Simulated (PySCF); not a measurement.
The calculation's input:

```
{"job": {"kind": "nmr", "xc": "PBE0", "basis": "pcSseg-1"}, "charge": 0, "multiplicity": 1}
C      2.425997     0.999273     1.140821
O      1.771283    -0.000172     0.408888
C      1.805176     0.205516    -0.992071
Si     0.868397    -1.298857    -1.707814
Si    -0.974630    -1.640617    -0.350217
C     -1.987699    -0.049012    -0.229982
C     -2.823820     0.244275     0.983697
C     -1.573058     1.020203     0.740492
H      2.331714     0.738731     2.193859
H      1.970461     1.982745     0.964782
H      3.489056     1.055594     0.873443
H      2.844759     0.274151    -1.339025
H      1.322358     1.160792    -1.242456
H      1.819064    -2.418380    -1.736643
H      0.606183    -0.980024    -3.122029
H     -0.646115    -2.059068     1.019115
H     -1.876478    -2.676245    -0.889183
H     -2.397642     0.317154    -1.165758
H     -3.773809     0.740808     0.846826
H     -2.829630    -0.476797     1.787211
H     -0.722983     0.824405     1.376316
H     -1.658996     2.054911     0.438878
```

Launched as:

```sh
OMP_NUM_THREADS=1 python probes_run.py task.json out
```

Geometry: GFN2-xTB.

All numbers below come from PBE0/pcSseg-1, SCF density, gas phase, non-relativistic in PySCF 2.14.0.

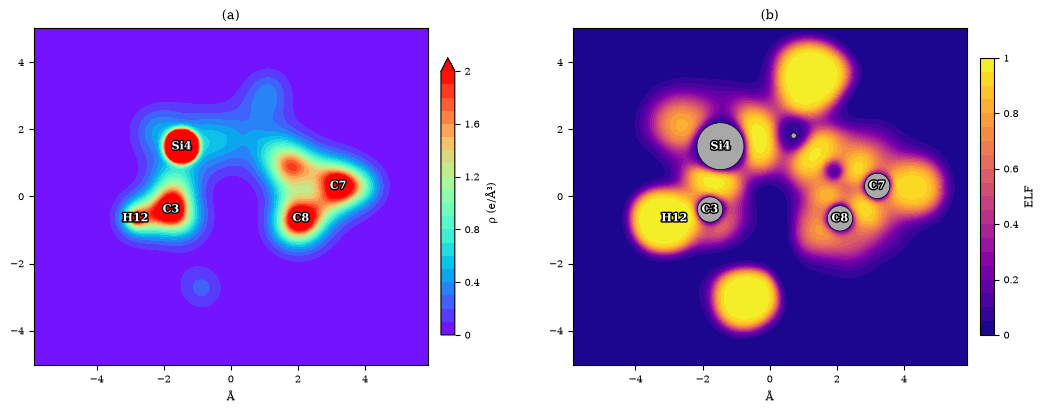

C$_{5}$H$_{14}$OSi$_{2}$ (SMILES COC[SiH2][SiH2]C1CC1). (a) total electron density; (b) electron localisation function on the plane of atoms Si4, C3 and H12. Grey discs cover the atomic cores in the ELF map.

Question: Interpret the plot.

Answer: Atoms in the plane: C, Si and H.
C–C (1.49 Å): ρ is about 1.6 e/Å³ halfway; the ELF peaks at about 0.90 between the atoms; localised, covalent bonding.
C–Si (1.91 Å): the density is about 0.92 e/Å³ at the midpoint; the ELF peaks at about 1 between the atoms: a shared electron pair.
C–H (1.10 Å): ρ is about 2 e/Å³ halfway; the ELF climbs to about 1 towards the hydrogen, as it does in any bond to H; a covalent bond by its length.

Time and hardware: the PBE0/pcSseg-1 NMR shielding run behind this (22 atoms in its input) took 1.8 min (wall time) on one thread of Arm Neoverse N1, with a peak memory of 0.96 GiB. The host was shared with other jobs, which can slow a run.
